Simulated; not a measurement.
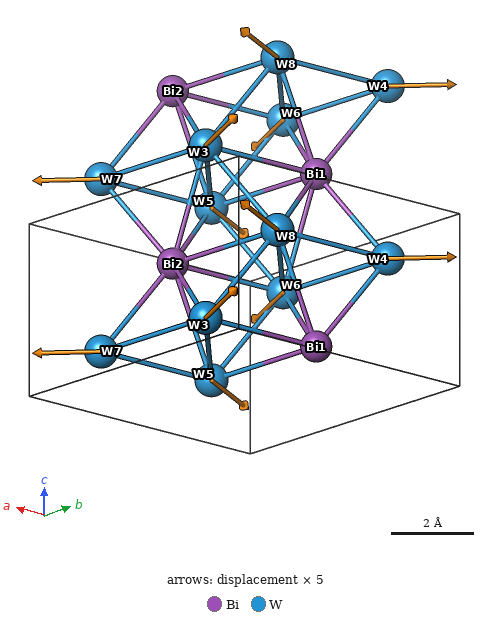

A relaxation of a crystal of BiW₃ (built on the Ni3Sn (D0_19)_194 type) (coarse preliminary run). The starting structure is drawn; orange arrows show the displacements (the part carried along by the change of the cell is left out), magnified 5 times.

The picture is a ball-and-stick view of the cell of the calculation, repeated 1 × 1 × 2 with one cell outlined, seen from a free direction.

Case: Ni3Sn (D0_19) type (P6_3/mmc, No. 194).

Theory: DFT PBE, scalar-relativistic, plane waves, PAW. Settings: plane-wave cutoff 420 eV; k-point mesh 3 × 3 × 4; occupations gaussian; smearing width 0.1 eV; no spin polarisation; cell and atoms relaxed; force threshold 0.04 eV/Å; at most 70 steps.

**Which element moves most?**

Tungsten: up to 0.34 Å, against 0.00 Å for bismuth.

**Describe the change and its energy.**

Over 6 accepted moves (7 points after the start) the energy falls by 2.450 eV per cell of the calculation. The largest force component goes from 1.1 to 0.0095 eV/Å. Pressure: −17.55 GPa at the start and 0.03 GPa at the end. The SCF was repeated once at an unchanged geometry on a basis and grid sized afresh for the cell, which shifted the energy by 1.7 meV per cell of the calculation at most. The largest moves relative to the cell, 0.34 Å, are those of W3, W4, W5, W6, W7 and W8. W7 goes along [1 −1 0]. Bi stays in place. Cell: a = b 6.127 → 6.452 Å (+5.3 %), c 4.918 → 4.514 Å (−8.2 %). Volume +1.8 %. Some distances before and after: W3–W5 3.057 → 3.813 Å, W3–W5 (another image) 3.070 → 2.639 Å, W3–W4 3.031 → 2.723 Å, Bi1–W3 3.063 → 3.244 Å. The space group stays P6_3/mmc (No. 194).

The PBE cell relaxation behind this (8 atoms in its input) took 45 s (wall time) on one thread of Arm Neoverse V2, with a peak memory of 0.45 GiB. Launch command: `dft run input.yaml --threads 1 --pin off --max-ram 2560MiB --backend cpu --events-out ev --progress --plain --runs-dir out`. The host was shared, so the time is rough. The program was a development build.
